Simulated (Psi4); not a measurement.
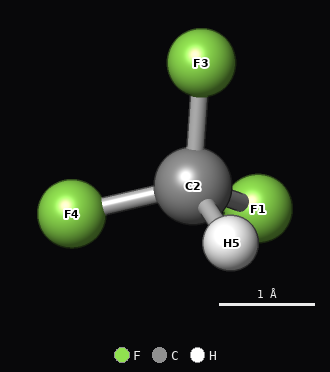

**Figure 1.** The structure (ball-and-stick view, seen at a tilt; atoms are numbered from 1 in the order of the input).

## Excited-state calculation of CHF$_{3}$

The run: excited-state calculation of CHF$_{3}$, SMILES FC(F)F. Method and program: CIS/DZP, RHF (Psi4 1.11).

The run did not end well. The geometry comes from this level: GFN2-xTB.

Input (job.py):
```python
import psi4

psi4.set_memory('1600 MB')
psi4.set_num_threads(1)
psi4.core.set_output_file('psi4.out', False)

with open('chf3.xyz') as f:
    atoms = ''.join(f.readlines()[2:])
molecule = psi4.geometry('0 1\n' + atoms + 'symmetry c1')

options = {'basis': 'DZP', 'reference': 'rhf', 'tdscf_states': 8, 'tdscf_tda': True, 'tdscf_triplets': 'only', 'diis': False, 'scf_initial_accelerator': 'none', 'guess': 'core', 'maxiter': 75}
psi4.set_options(options)

e = psi4.energy("td-scf", molecule=molecule)
print('E =', round(e, 9))
```

File chf3.xyz:
```
5
CHF3
F     -0.667670    -0.332390     1.075060
C      0.018950     0.054610     0.006800
F      1.042420    -0.774930    -0.157420
F     -0.771270    -0.038770    -1.056390
H      0.377570     1.091490     0.131950
```

Run as:
```bash
python job.py
```

The program's output:
```
=> Loading Basis Set <=

    Name: DZP
    Role: ORBITAL
    Keyword: BASIS

         ---------------------------------------------------------
                                   SCF
                              RHF Reference
                        1 Threads,   1525 MiB Core
         ---------------------------------------------------------

  ==> Geometry <==

    Molecular point group: c1
    Full point group: C1

    Geometry (in Angstrom), charge = 0, multiplicity = 1:

       Center              X                  Y                   Z               Mass
    ------------   -----------------  -----------------  -----------------  -----------------
         F           -0.568741112529    -0.046423411930     1.109650585143    18.998403162730
         C            0.117878887471     0.340576588070     0.041390585143    12.000000000000
         F            1.141348887471    -0.488963411930    -0.122829414857    18.998403162730
         F           -0.672341112529     0.247196588070    -1.021799414857    18.998403162730
         H            0.476498887471     1.377456588070     0.166540585143     1.007825032230

  Running in c1 symmetry.

  Rotational constants: A =      0.34820  B =      0.34814  C =      0.19125 [cm^-1]
  Rotational constants: A =  10438.85332  B =  10437.01953  C =   5733.48372 [MHz]
  Nuclear repulsion =  134.276546019310217

  Charge       = 0
  Multiplicity = 1
  Electrons    = 34
  Nalpha       = 17
  Nbeta        = 17

  ==> Algorithm <==

  SCF Algorithm Type is DF.
  DIIS disabled.
  MOM disabled.
  Fractional occupation disabled.
  Guess Type is CORE.
  Energy threshold   = 1.00e-06
  Density threshold  = 1.00e-06
  Integral threshold = 1.00e-12

  ==> Primary Basis <==

  Basis Set: DZP
    Blend: DZP
    Number of shells: 31
    Number of basis functions: 69
    Number of Cartesian functions: 69
    Spherical Harmonics?: false
    Max angular momentum: 2

   => Loading Basis Set <=

    Name: (DZP AUX)
    Role: JKFIT
    Keyword: DF_BASIS_SCF

  ==> Integral Setup <==

  DFHelper Memory: AOs need 0.016 GiB; user supplied 1.118 GiB.
  SCF_SUBTYPE=INCORE selected. In-core MEM_DF algorithm will be used.
  Using in-core AOs.

  ==> MemDFJK: Density-Fitted J/K Matrices <==

    J tasked:                   Yes
    K tasked:                   Yes
    wK tasked:                   No
    Memory [MiB]:              1144
    Algorithm:                 Core
    Schwarz Cutoff:           1E-12
    Mask sparsity (%):       0.5041
    Fitting Condition:        1E-10

   => Auxiliary Basis Set <=

  Basis Set: (DZP AUX)
    Blend: DEF2-UNIVERSAL-JKFIT
    Number of shells: 106
    Number of basis functions: 388
    Number of Cartesian functions: 388
    Spherical Harmonics?: false
    Max angular momentum: 4

  Minimum eigenvalue in the overlap matrix is 4.0524773642E-03.
  Reciprocal condition number of the overlap matrix is 6.4829676824E-04.
    Using symmetric orthogonalization.

  ==> Pre-Iterations <==

  SCF Guess: Core (One-Electron) Hamiltonian.

   -------------------------------------------------------
    Irrep   Nso     Nmo     Nalpha   Nbeta   Ndocc  Nsocc
   -------------------------------------------------------
     A         69      69      17      17      17       0
   -------------------------------------------------------
    Total      69      69      17      17      17       0
   -------------------------------------------------------

  ==> Iterations <==

                           Total Energy        Delta E     RMS |[F,P]|

   @DF-RHF iter   1:  -317.17096539849473   -3.17171e+02   1.29856e-01
   @DF-RHF iter   2:  -317.07852847221807    9.24369e-02   8.56023e-02
   @DF-RHF iter   3:  -328.62708857142013   -1.15486e+01   5.67247e-02
   @DF-RHF iter   4:  -323.27805848700905    5.34903e+00   7.91697e-02
   @DF-RHF iter   5:  -329.84433566011796   -6.56628e+00   5.14774e-02
   @DF-RHF iter   6:  -325.33073634225650    4.51360e+00   7.54536e-02
   @DF-RHF iter   7:  -330.35835614303357   -5.02762e+00   4.86161e-02
   @DF-RHF iter   8:  -326.24874411640678    4.10961e+00   7.30511e-02
   @DF-RHF iter   9:  -330.62661810484917   -4.37787e+00   4.68878e-02
   @DF-RHF iter  10:  -326.72644184683747    3.90018e+00   7.14749e-02
[... 55 lines of further cycles ...]
   @DF-RHF iter  66:  -287.74168725271664   -7.29142e+01   9.02887e-02
   @DF-RHF iter  67:  -214.82752910397045    7.29142e+01   1.37275e-01
   @DF-RHF iter  68:  -287.74168725271676   -7.29142e+01   9.02887e-02
   @DF-RHF iter  69:  -214.82752910397053    7.29142e+01   1.37275e-01
   @DF-RHF iter  70:  -287.74168725271664   -7.29142e+01   9.02887e-02
   @DF-RHF iter  71:  -214.82752910397033    7.29142e+01   1.37275e-01
   @DF-RHF iter  72:  -287.74168725271659   -7.29142e+01   9.02887e-02
   @DF-RHF iter  73:  -214.82752910397051    7.29142e+01   1.37275e-01
   @DF-RHF iter  74:  -287.74168725271619   -7.29142e+01   9.02887e-02
   @DF-RHF iter  75:  -214.82752910397051    7.29142e+01   1.37275e-01

PsiException: Could not converge SCF iterations in 75 iterations.

  Failed to converge.
```

Standard output:
```
Traceback (most recent call last):
  [frames left out]
psi4.driver.p4util.exceptions.SCFConvergenceError: Could not converge SCF iterations in 75 iterations.
```

What the run reported:

```csv
quantity,value
outcome,not converged
hardware,"1 thread of Intel Xeon (Granite Rapids), 12 GiB of memory available, shared host"
wall time,1.3 s
peak memory,0.17 GiB
```

Some settings of this run were drawn to be unusual or wrong (diis set to false; scf_initial_accelerator set to none; guess set to core; maxiter set to 75). The run did not converge: “psi4.driver.p4util.exceptions.SCFConvergenceError: Could not converge SCF iterations in 75 iterations.” Its last values aren't those of a finished run.
